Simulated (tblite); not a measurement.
**Geometry relaxation of C5H14B2Si2**

C5H14B2Si2, computed with GFN2-xTB geometry optimisation, gas phase (tblite 0.8.0).

It belongs to a series of runs on one base structure; here: H on B replaced by CH2SiH3.

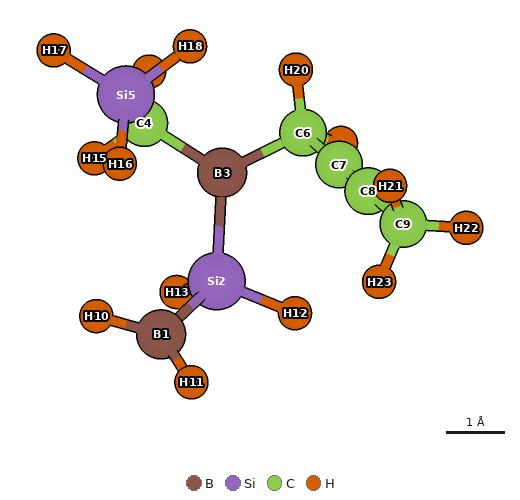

The input geometry (ball-and-stick view, seen at a tilt; atoms are numbered from 1 in the order of the input).

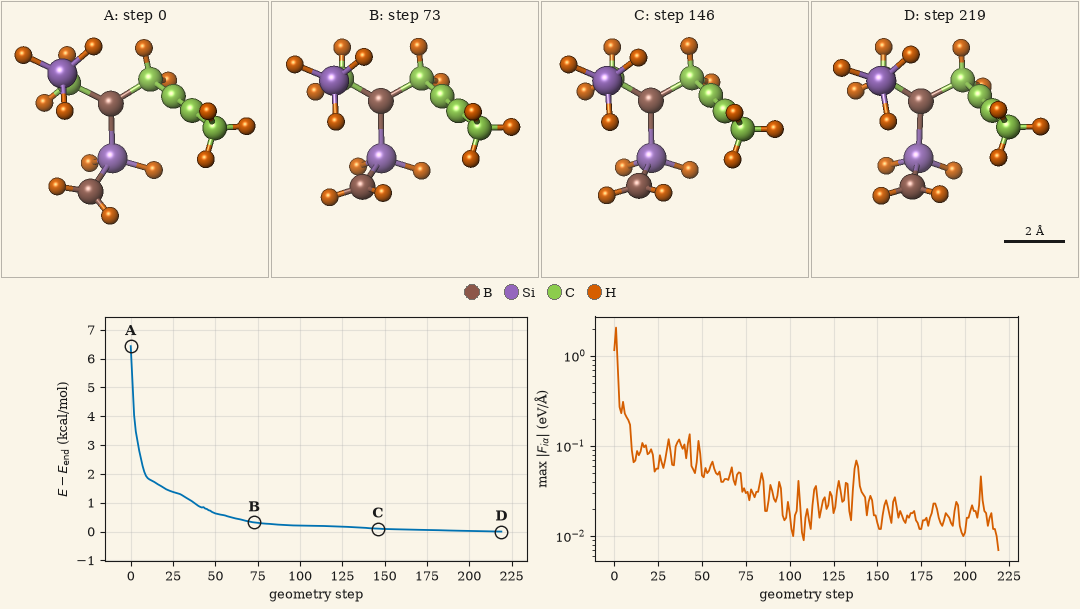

Frames of the relaxation (ball-and-stick view, seen at a tilt) above the curves, on which the letters mark them (steps are counted from 0).

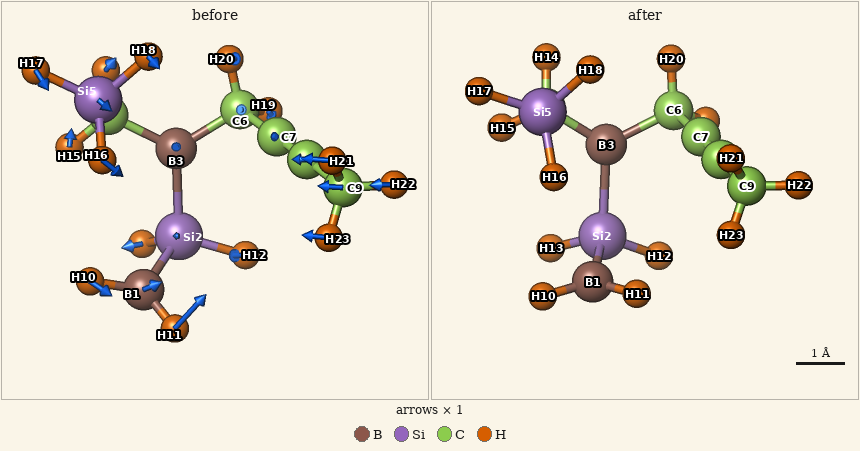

Before (left) and after (right) the relaxation, at one scale (ball-and-stick view, seen at a tilt). The blue arrows give the displacements, at true length. Over 219 geometry steps the energy falls by 6.43 kcal/mol. Largest force component: 1.2 eV/Å at the start, 0.007 eV/Å at the end. H11 moves most after the best rigid fit: 1.06 Å. By element the largest moves are H 1.06 Å, C 0.55 Å, B 0.49 Å, Si 0.40 Å. Among the contacts that change: B3–C4 1.604 → 1.554 Å, C4–Si5 1.879 → 1.917 Å, Si2–B3 1.941 → 1.976 Å, C9–H21 1.117 → 1.090 Å. Among the angles that change: H12–Si2–H13 110.4° → 101.1°, B3–C6–C7 109.7° → 104.3°, B1–Si2–H12 108.3° → 113.5°. (Atoms are counted from 1 in the order of the input.)

These pictures come from the run below.

The input:
```
{"job": {"kind": "relax", "xc": "GFN2-xTB", "basis": "xTB"}, "charge": 0, "multiplicity": 1}
B     -1.591800    -2.164400     0.940100
Si    -1.298500    -1.685400    -0.923800
B     -0.813100     0.192500    -1.004300
C     -1.878800     1.302200    -0.550000
Si    -1.289000     2.129200     1.030800
C      0.607100     0.626600    -1.558000
C      1.656900     0.161900    -0.644900
C      2.517100    -0.224200     0.119800
C      3.549200    -0.704500     1.037500
H     -2.436300    -1.598200     1.565400
H     -0.919400    -2.970700     1.463500
H     -0.188700    -2.501100    -1.441300
H     -2.515100    -1.934100    -1.692100
H     -2.004400     2.049300    -1.346100
H     -2.861200     0.825000    -0.333700
H     -1.118100     1.122900     2.091400
H     -2.282900     3.127400     1.454000
H     -0.004400     2.795700     0.773200
H      0.772200     0.188300    -2.554300
H      0.677100     1.734100    -1.629400
H      3.811700     0.120700     1.742400
H      4.440600    -1.004500     0.461600
H      3.165200    -1.561800     1.622300
```

The first line tells a small driver script what to run in tblite; the rest is the geometry in Å.

Launch command:
```bash
OMP_NUM_THREADS=1 python <driver script> task.json out
```

Log:
```
step      E/eV     max force
  0    -643.33573    1.345
  1    -643.38724    2.932
  2    -643.43960    0.978
  3    -643.46408    0.331
  4    -643.47811    0.282
  5    -643.49287    0.374
  6    -643.50393    0.254
  7    -643.51573    0.225
  8    -643.52465    0.204
  9    -643.53080    0.196
 10    -643.53420    0.121
 11    -643.53612    0.090
 12    -643.53742    0.085
 13    -643.53866    0.102
 14    -643.54016    0.087
 15    -643.54187    0.088
 16    -643.54348    0.109
 17    -643.54489    0.098
 18    -643.54635    0.103
 19    -643.54799    0.086
 20    -643.54964    0.088
 21    -643.55110    0.101
 22    -643.55228    0.087
 23    -643.55329    0.058
 24    -643.55424    0.061
 25    -643.55510    0.064
 26    -643.55583    0.081
 27    -643.55650    0.070
 28    -643.55723    0.069
 29    -643.55815    0.075
 30    -643.55941    0.104
 31    -643.56105    0.124
 32    -643.56270    0.095
 33    -643.56418    0.086
 34    -643.56570    0.073
 35    -643.56719    0.107
 36    -643.56874    0.120
 37    -643.57058    0.129
 38    -643.57253    0.109
 39    -643.57442    0.093
 40    -643.57612    0.117
 41    -643.57748    0.107
 42    -643.57846    0.133
 43    -643.57790    0.145
 44    -643.58006    0.086
 45    -643.58073    0.075
 46    -643.58254    0.056
 47    -643.58328    0.073
 48    -643.58516    0.115
 49    -643.58632    0.084
 50    -643.58737    0.057
 51    -643.58801    0.050
 52    -643.58867    0.058
 53    -643.58915    0.051
 54    -643.58956    0.060
 55    -643.59002    0.069
 56    -643.59064    0.077
 57    -643.59158    0.063
 58    -643.59223    0.062
 59    -643.59292    0.055
 60    -643.59363    0.060
 61    -643.59437    0.056
 62    -643.59495    0.051
 63    -643.59541    0.058
 64    -643.59588    0.062
 65    -643.59648    0.057
 66    -643.59720    0.057
 67    -643.59791    0.058
 68    -643.59851    0.051
 69    -643.59906    0.044
 70    -643.59964    0.050
 71    -643.60018    0.054
 72    -643.60060    0.050
 73    -643.60092    0.038
 74    -643.60125    0.040
 75    -643.60157    0.037
 76    -643.60188    0.034
 77    -643.60215    0.033
 78    -643.60241    0.039
 79    -643.60266    0.037
 80    -643.60284    0.029
 81    -643.60296    0.033
 82    -643.60312    0.034
 83    -643.60337    0.046
 84    -643.60370    0.060
 85    -643.60398    0.046
 86    -643.60413    0.023
 87    -643.60422    0.022
 88    -643.60434    0.033
 89    -643.60452    0.045
 90    -643.60471    0.040
 91    -643.60484    0.032
 92    -643.60493    0.029
 93    -643.60504    0.032
 94    -643.60519    0.047
 95    -643.60535    0.041
 96    -643.60544    0.018
 97    -643.60550    0.016
 98    -643.60556    0.023
 99    -643.60564    0.034
100    -643.60573    0.028
101    -643.60579    0.013
102    -643.60583    0.011
103    -643.60587    0.022
104    -643.60591    0.028
105    -643.60594    0.064
106    -643.60597    0.031
107    -643.60599    0.015
108    -643.60602    0.011
109    -643.60604    0.019
110    -643.60609    0.024
111    -643.60613    0.018
112    -643.60617    0.014
113    -643.60621    0.023
114    -643.60628    0.038
115    -643.60639    0.043
116    -643.60651    0.030
117    -643.60661    0.022
118    -643.60667    0.026
119    -643.60673    0.036
120    -643.60682    0.034
121    -643.60693    0.027
122    -643.60704    0.026
123    -643.60712    0.035
124    -643.60719    0.033
125    -643.60727    0.020
126    -643.60736    0.026
127    -643.60747    0.043
128    -643.60759    0.055
129    -643.60772    0.044
130    -643.60784    0.029
131    -643.60797    0.033
132    -643.60810    0.052
133    -643.60821    0.051
134    -643.60830    0.025
135    -643.60838    0.021
136    -643.60847    0.042
137    -643.60862    0.073
138    -643.60884    0.088
139    -643.60912    0.073
140    -643.60940    0.038
141    -643.60962    0.032
142    -643.60978    0.044
143    -643.60991    0.037
144    -643.61001    0.024
145    -643.61009    0.028
146    -643.61019    0.039
147    -643.61033    0.041
148    -643.61058    0.023
149    -643.61070    0.021
150    -643.61079    0.017
151    -643.61084    0.016
152    -643.61089    0.014
153    -643.61095    0.019
154    -643.61102    0.026
155    -643.61110    0.032
156    -643.61118    0.029
157    -643.61125    0.017
158    -643.61131    0.019
159    -643.61137    0.027
160    -643.61144    0.030
161    -643.61151    0.023
162    -643.61157    0.018
163    -643.61164    0.022
164    -643.61171    0.024
165    -643.61177    0.022
166    -643.61181    0.015
167    -643.61185    0.019
168    -643.61190    0.022
169    -643.61195    0.021
170    -643.61201    0.021
171    -643.61207    0.023
172    -643.61211    0.019
173    -643.61216    0.017
174    -643.61221    0.014
175    -643.61225    0.015
176    -643.61228    0.018
177    -643.61232    0.017
178    -643.61237    0.016
179    -643.61243    0.016
180    -643.61248    0.018
181    -643.61255    0.023
182    -643.61263    0.032
183    -643.61273    0.036
184    -643.61281    0.032
185    -643.61286    0.026
186    -643.61291    0.020
187    -643.61298    0.018
188    -643.61307    0.016
189    -643.61315    0.020
190    -643.61322    0.019
191    -643.61328    0.017
192    -643.61334    0.015
193    -643.61338    0.014
194    -643.61343    0.022
195    -643.61347    0.025
196    -643.61351    0.022
197    -643.61355    0.016
198    -643.61359    0.012
199    -643.61361    0.013
200    -643.61365    0.013
201    -643.61368    0.016
202    -643.61373    0.016
203    -643.61377    0.019
204    -643.61382    0.023
205    -643.61389    0.019
206    -643.61396    0.020
207    -643.61403    0.017
208    -643.61408    0.023
209    -643.61412    0.062
210    -643.61419    0.026
211    -643.61427    0.020
212    -643.61437    0.019
213    -643.61441    0.016
214    -643.61446    0.016
215    -643.61451    0.020
216    -643.61456    0.015
217    -643.61460    0.015
218    -643.61464    0.012
219    -643.61466    0.009
```

Trajectory as extended XYZ (Å, eV, eV/Å), 5 of the 220 frames kept, from step=0 to step=219:
```
23
Properties=species:S:1:pos:R:3:forces:R:3 step=0 energy=-643.33573
B    -1.5918   -2.1644    0.9401   -0.3370   0.1880   0.2960
Si   -1.2985   -1.6854   -0.9238    0.3010  -0.2270   0.6430
B    -0.8131    0.1925   -1.0043   -0.6220   0.7280   0.0230
C    -1.8788    1.3022   -0.5500    0.0690  -1.1570  -0.6830
Si   -1.2890    2.1292    1.0308    0.2300   0.3090   0.4490
C     0.6071    0.6266   -1.5580    0.1390   0.5340   0.2980
C     1.6569    0.1619   -0.6449    0.8030  -0.4310   0.6230
C     2.5171   -0.2242    0.1198   -0.8990   0.2860  -0.7240
C     3.5492   -0.7045    1.0375   -0.1720   0.3880   0.1290
H    -2.4363   -1.5982    1.5654    0.3740  -0.3540  -0.1360
H    -0.9194   -2.9707    1.4635   -0.1290   0.1390   0.1140
H    -0.1887   -2.5011   -1.4413   -0.0590  -0.1920  -0.3720
H    -2.5151   -1.9341   -1.6921   -0.1860  -0.1340  -0.3600
H    -2.0044    2.0493   -1.3461   -0.0870  -0.1060   0.3310
H    -2.8612    0.8250   -0.3337    0.4470   0.4610  -0.2830
H    -1.1181    1.1229    2.0914   -0.0060   0.0770  -0.0670
H    -2.2829    3.1274    1.4540    0.0480  -0.0390  -0.0090
H    -0.0044    2.7957    0.7732   -0.0700  -0.0010   0.0900
H     0.7722    0.1883   -2.5543    0.1290   0.1580   0.2290
H     0.6771    1.7341   -1.6294    0.1890  -0.4840  -0.1370
H     3.8117    0.1207    1.7424   -0.0720  -0.6250  -0.4740
H     4.4406   -1.0045    0.4616   -0.3260   0.0940   0.3390
H     3.1652   -1.5618    1.6223    0.2370   0.3890  -0.3180
23
Properties=species:S:1:pos:R:3:forces:R:3 step=55 energy=-643.59002
B    -1.4727   -2.0848    1.0855   -0.0110   0.0130   0.0040
Si   -1.2841   -1.6513   -0.8033   -0.0200  -0.0250  -0.0610
B    -0.8237    0.2468   -1.0961   -0.0170   0.0290  -0.0280
C    -1.7929    1.3864   -0.6816   -0.0030   0.0210   0.0450
Si   -1.2697    1.9506    1.0747    0.0060   0.0110   0.0380
C     0.6087    0.6402   -1.6635    0.0190   0.0010  -0.0020
C     1.6136    0.1695   -0.7241    0.0060  -0.0100  -0.0210
C     2.4229   -0.2191    0.0704    0.0000   0.0140   0.0230
C     3.4062   -0.6787    1.0303   -0.0130  -0.0010  -0.0060
H    -2.5188   -2.0760    1.6123    0.0120   0.0280   0.0260
H    -0.5469   -2.3443    1.7537    0.0080   0.0090   0.0050
H    -0.3189   -2.5429   -1.4905    0.0020   0.0070  -0.0130
H    -2.5266   -1.9216   -1.5776    0.0060  -0.0300   0.0120
H    -1.7383    2.2757   -1.3132    0.0080  -0.0050  -0.0070
H    -2.8428    1.0956   -0.6221    0.0020  -0.0210  -0.0110
H    -1.1882    0.7899    1.9710   -0.0080   0.0250  -0.0110
H    -2.2850    2.8889    1.5701    0.0240  -0.0240  -0.0110
H     0.0290    2.6282    1.0249   -0.0230  -0.0260   0.0100
H     0.7975    0.1521   -2.6256    0.0200   0.0020   0.0000
H     0.7514    1.7169   -1.8094   -0.0140  -0.0100  -0.0020
H     3.6539    0.1255    1.7249   -0.0040  -0.0310  -0.0040
H     4.3169   -0.9977    0.5218   -0.0210   0.0110  -0.0020
H     3.0038   -1.5228    1.5914    0.0200   0.0120   0.0160
23
Properties=species:S:1:pos:R:3:forces:R:3 step=110 energy=-643.60609
B    -1.3532   -1.9271    1.0830    0.0010  -0.0070   0.0000
Si   -1.2908   -1.6493   -0.8453    0.0120  -0.0100  -0.0100
B    -0.8319    0.2462   -1.1661   -0.0080  -0.0040   0.0040
C    -1.7779    1.3828   -0.6903   -0.0020   0.0050   0.0020
Si   -1.2652    1.8354    1.1005    0.0020   0.0030   0.0010
C     0.6077    0.6350   -1.7214   -0.0040  -0.0010   0.0020
C     1.5844    0.1706   -0.7493    0.0100  -0.0090   0.0200
C     2.3581   -0.2123    0.0831   -0.0140   0.0020  -0.0140
C     3.3213   -0.6732    1.0622   -0.0010   0.0050   0.0030
H    -2.3600   -1.8722    1.6795    0.0020   0.0000   0.0060
H    -0.3808   -2.1206    1.7065    0.0040  -0.0020  -0.0020
H    -0.3530   -2.5590   -1.5463   -0.0070   0.0090   0.0020
H    -2.5718   -1.9787   -1.5228    0.0000   0.0010  -0.0030
H    -1.7049    2.3031   -1.2739    0.0030   0.0010  -0.0020
H    -2.8325    1.1043   -0.6541    0.0000   0.0000  -0.0030
H    -1.2772    0.6325    1.9396    0.0050  -0.0010   0.0000
H    -2.2380    2.8055    1.6147    0.0020   0.0040   0.0000
H     0.0722    2.4300    1.1181    0.0010   0.0020   0.0000
H     0.8268    0.1408   -2.6735    0.0010   0.0000   0.0000
H     0.7512    1.7109   -1.8693    0.0010   0.0000  -0.0050
H     3.5593    0.1299    1.7602    0.0020   0.0000   0.0030
H     4.2391   -0.9927    0.5674   -0.0080   0.0000   0.0060
H     2.9120   -1.5151    1.6213   -0.0030   0.0050  -0.0100
23
Properties=species:S:1:pos:R:3:forces:R:3 step=164 energy=-643.61171
B    -1.1457   -2.0177    0.9990    0.0010  -0.0020  -0.0090
Si   -1.3303   -1.6612   -0.9076    0.0160   0.0020  -0.0060
B    -0.8583    0.2370   -1.1986    0.0000  -0.0070   0.0010
C    -1.7532    1.3877   -0.6608    0.0020  -0.0040  -0.0030
Si   -1.1264    1.8632    1.0874    0.0000  -0.0050  -0.0030
C     0.5758    0.5995   -1.7850   -0.0090   0.0030  -0.0050
C     1.5106    0.1777   -0.7542    0.0020   0.0000   0.0080
C     2.2261   -0.1786    0.1402   -0.0110   0.0020  -0.0170
C     3.1200   -0.6156    1.1921    0.0040   0.0070   0.0040
H    -2.0565   -1.9484    1.7319   -0.0060   0.0050   0.0060
H    -0.1044   -2.2621    1.4752    0.0010  -0.0030   0.0000
H    -0.5088   -2.5542   -1.7621   -0.0140   0.0160   0.0110
H    -2.6919   -1.9366   -1.4319   -0.0090  -0.0010  -0.0040
H    -1.7056    2.3014   -1.2573   -0.0040  -0.0010  -0.0010
H    -2.8068    1.1217   -0.5585    0.0000   0.0080  -0.0020
H    -1.0548    0.6706    1.9366   -0.0010  -0.0070   0.0050
H    -2.0804    2.8234    1.6540   -0.0020  -0.0050   0.0060
H     0.1950    2.4875    1.0134    0.0040   0.0000  -0.0090
H     0.8143    0.0553   -2.7035    0.0110  -0.0070   0.0050
H     0.7282    1.6656   -1.9826    0.0010   0.0000   0.0030
H     3.3041    0.1991    1.8924    0.0000   0.0110   0.0060
H     4.0719   -0.9391    0.7705    0.0050  -0.0090   0.0020
H     2.6722   -1.4493    1.7334    0.0110  -0.0050   0.0010
23
Properties=species:S:1:pos:R:3:forces:R:3 step=219 energy=-643.61466
B    -1.1139   -2.0742    0.9277    0.0010   0.0010   0.0000
Si   -1.4325   -1.6546   -0.9477    0.0060  -0.0050   0.0010
B    -0.8722    0.2209   -1.2205    0.0030  -0.0030  -0.0060
C    -1.7110    1.4013   -0.6570    0.0000  -0.0030  -0.0040
Si   -1.0380    1.8220    1.0883   -0.0030   0.0000   0.0060
C     0.5736    0.5302   -1.8100    0.0030   0.0010   0.0010
C     1.4855    0.1631   -0.7379   -0.0040   0.0000   0.0000
C     2.1902   -0.1430    0.1834    0.0040   0.0060  -0.0040
C     3.0724   -0.5051    1.2734   -0.0020   0.0010   0.0000
H    -1.9515   -1.9672    1.7398    0.0020   0.0010  -0.0050
H    -0.0520   -2.3948    1.3032   -0.0050  -0.0020   0.0050
H    -0.7316   -2.5660   -1.8849   -0.0050   0.0070  -0.0020
H    -2.8439   -1.8389   -1.3708    0.0000   0.0010   0.0000
H    -1.6343    2.3209   -1.2408    0.0020   0.0040  -0.0010
H    -2.7732    1.1784   -0.5456   -0.0040  -0.0050   0.0010
H    -0.8654    0.5994    1.8785   -0.0020  -0.0020   0.0040
H    -2.0162    2.6983    1.7433    0.0040   0.0020  -0.0010
H     0.2434    2.5209    0.9835    0.0030   0.0000   0.0020
H     0.8263   -0.0684   -2.6900   -0.0050  -0.0010   0.0030
H     0.7422    1.5820   -2.0630    0.0010  -0.0030  -0.0030
H     3.1972    0.3409    1.9497    0.0000  -0.0010   0.0050
H     4.0506   -0.7977    0.8909   -0.0010   0.0020  -0.0060
H     2.6494   -1.3415    1.8303    0.0000   0.0000   0.0050
```

Results in brief:

| quantity | value |
| --- | --- |
| outcome | converged |
| total energy | −643.6147 eV |
| hardware | 1 CPU thread, shared host |
| wall time | 4.1 s |
| peak memory | 0.19 GiB |

Hardware used: one thread of Arm Neoverse N1. The machine was shared with other jobs.
